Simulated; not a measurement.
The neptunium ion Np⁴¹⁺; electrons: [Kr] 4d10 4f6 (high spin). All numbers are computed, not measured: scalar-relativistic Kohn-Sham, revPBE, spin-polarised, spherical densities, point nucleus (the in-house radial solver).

```
Z 93
configuration [Kr] 4d10 4f6
relativity scalar-relativistic
functional pbe_r,pbe
spin polarised
nucleus point
c 137.035999084
```

Wanted: the radial spin density.

The curve integrates to 6 unpaired electrons, held by 4f (+6). Its largest value, 22.7 electrons/bohr, lies near r = 0.26 bohr. Regions of the opposite sign are negligible.

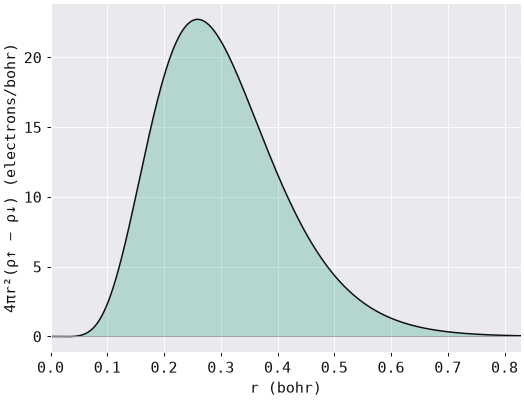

Time and hardware: the run behind this took 0.19 s of wall time on one thread (processor not recorded).
